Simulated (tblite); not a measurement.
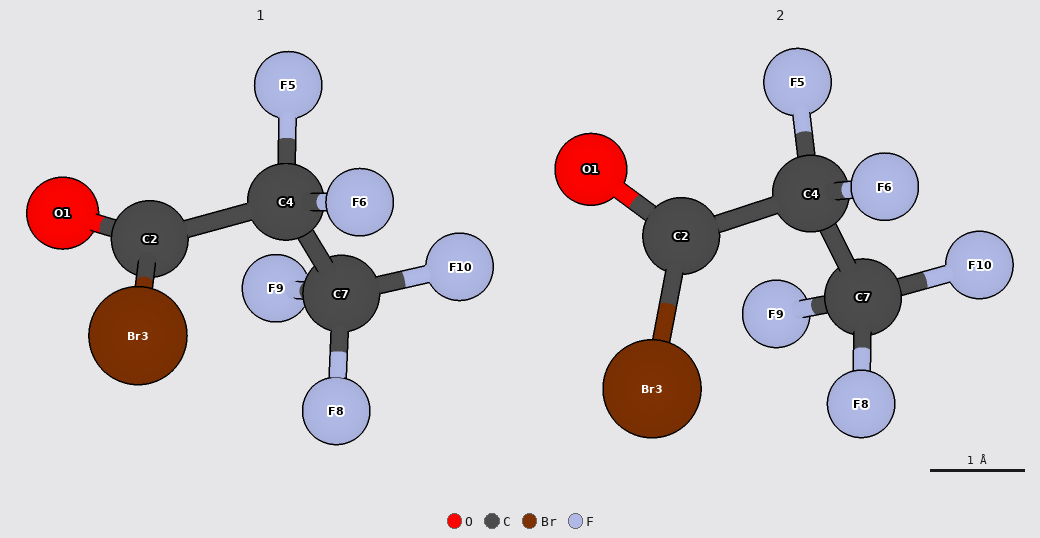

Two geometries of C₃OBrF₅, drawn at one scale. One is the start of a relaxation, the other its converged end. Style: ball-and-stick. Shown at a tilt.

These are results of GFN2-xTB geometry optimisation, gas phase (tblite), not measurements. 

> Which one is relaxed?

Structure 1 is the relaxed one. The atom that moves furthest after the best rigid fit is Br3 (0.89 Å). By element the largest moves are Br 0.89 Å, O 0.57 Å, F 0.44 Å, C 0.13 Å. Among the contacts that change: Br3–F8 2.655 → 3.398 Å, O1–C2 1.243 → 1.179 Å, C7–F9 1.392 → 1.328 Å, C7–F10 1.377 → 1.324 Å. Among the angles between lasting bonds that change: Br3–C2–C4 121.8° → 112.4°, F5–C4–F6 113.9° → 107.4°, F8–C7–F10 114.7° → 108.2°. Groups turn about C2–C4 by about 35°. Over 79 geometry steps the energy falls by 81.0 kJ/mol.

The GFN2-xTB geometry optimisation behind this (10 atoms in its input) took 0.41 s of wall time on one thread of Arm Neoverse V2, with a peak memory of 0.18 GiB. The host was shared with other jobs.
